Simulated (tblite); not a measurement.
```xyz
23
charge 0, multiplicity 1
C     3.3308   -0.6933    0.3613
C     1.8541   -0.7754    0.2298
N     1.1984   -1.9487    0.2561
N    -0.0600   -1.7334    0.1226
N    -0.2601   -0.4309    0.0073
C    -1.5960    0.0944   -0.1549
C    -2.2013   -0.4659   -1.4398
C    -2.4316   -0.2767    1.0679
C     0.9176    0.2437    0.0671
Si    1.1131    2.0952   -0.0525
H     3.7701   -0.2314   -0.5219
H     3.7302   -1.6974    0.4739
H     3.6076   -0.0994    1.2313
H    -1.5093    1.1839   -0.2296
H    -3.2089   -0.0844   -1.5794
H    -1.5978   -0.1816   -2.2991
H    -2.2341   -1.5507   -1.3817
H    -1.9905    0.1404    1.9706
H    -3.4427    0.1073    0.9641
H    -2.4673   -1.3586    1.1662
H     2.5332    2.4122    0.0536
H     0.5786    2.5512   -1.3404
H     0.3609    2.7264    1.0375
```

What structure does this define?

Formula C6H13N3Si. As SMILES it reads `Cc1nnn(C(C)C)c1[SiH3]`. Independent rings (smallest set): 1 of 5 members, 1 of them aromatic. Among its groups: Si–H bond. The point group is Cs. Coordination: 4 C tetrahedral; 2 C trigonal planar; 2 N bent; 1 N trigonal planar; 1 Si tetrahedral.

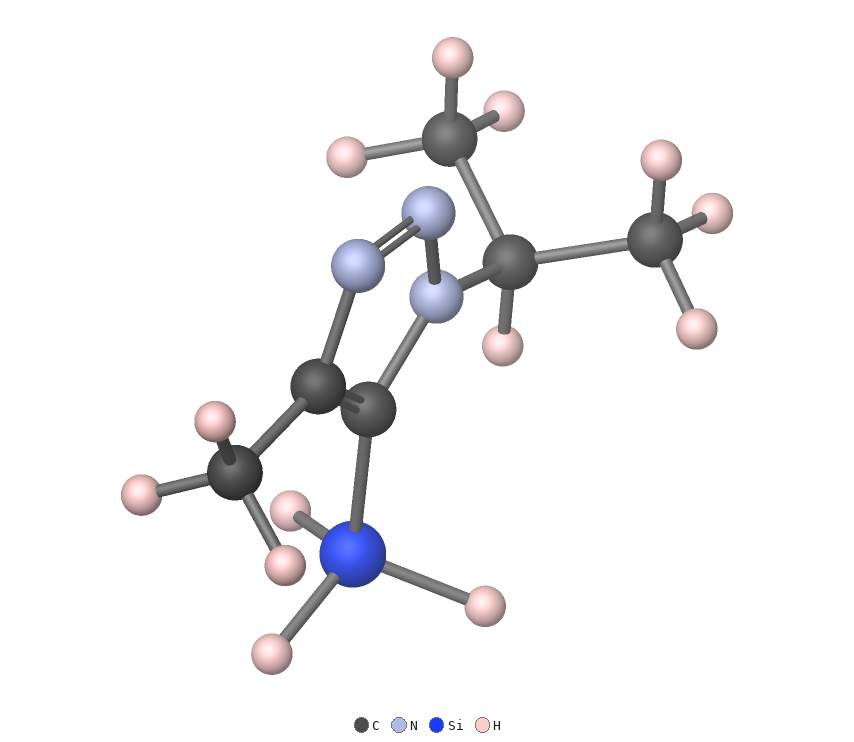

Source: calculation with tblite.
